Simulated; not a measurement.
Input

```
crystal:
  periodic: [false, false, false]
  atoms:
    - { symbol: Ge, position_ang: [-0.6293, 0.1312, 0.7239] }
    - { symbol: O, position_ang: [1.0991, -0.0033, -0.5868] }
    - { symbol: S, position_ang: [-1.2474, -1.5335, -0.4165] }
    - { symbol: H, position_ang: [0.3026, -0.8862, -1.0466] }
    - { symbol: H, position_ang: [-1.0619, 1.5806, 0.4595] }
    - { symbol: H, position_ang: [0.0684, 0.0931, 2.0821] }
    - { symbol: H, position_ang: [1.4685, 0.618, -1.2156] }
basis:
  gaussian: { orbitals: def2-mTZVP }
hamiltonian:
  xc: pbe
relax:
  f_tol: 0.15
  max_steps: 25
  restrain:
    - { distance: [3, 1], at: 2.27, k: 30.0 }
    - { distance: [0, 1], at: 1.86, k: 30.0 }
    - { distance: [3, 2], at: 1.36, k: 30.0 }
output:
  orbitals: {}
```

Run with:

```sh
dft run input.yaml --threads 2 --pin off --max-ram 3072MiB --backend cpu --events-out ev --progress --plain --runs-dir out
```

The fields are those of the run's last geometry, not of the input's.

Not at a stationary point (largest force 0.6 eV/Å).

Method: RKS PBE/def2-mTZVP.

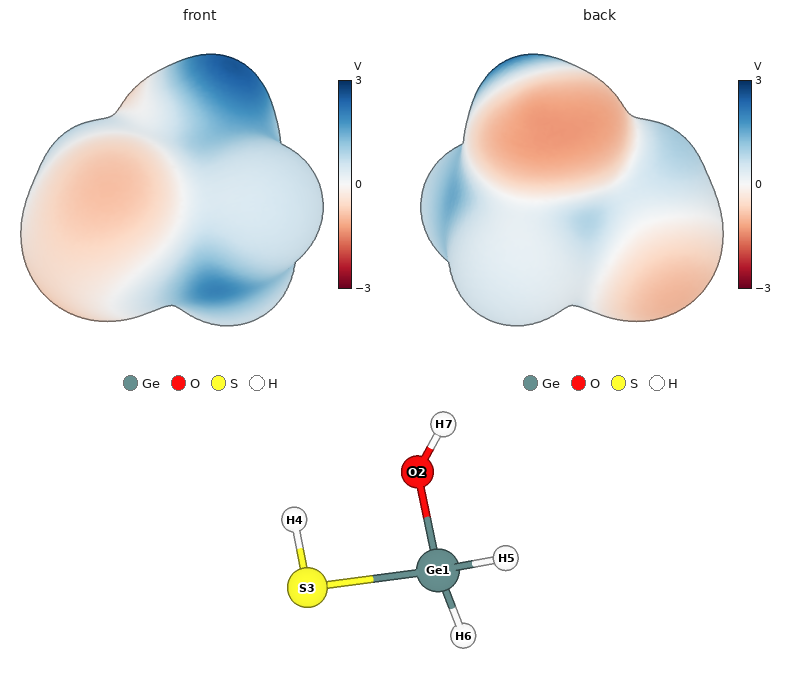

GeH$_{4}$OS. The electrostatic potential painted on the density surface at 0.002 e/bohr³, seen from the front and from behind; red is negative and blue positive. The bare structure is drawn below in the same view.

Where is the surface potential most negative and most positive?

The most negative region (about −1.3 V) lies over O2, the most positive (about +2.4 V) over H7. O2 is a likely acceptor of a hydrogen bond.

Timing: the PBE/def2-mTZVP relaxation behind this (7 atoms in its input) took 7 s (wall time) on 2 threads of AMD EPYC 9R14 (Zen 4), with a peak memory of 0.18 GiB. The host was shared, and the program was a development build.
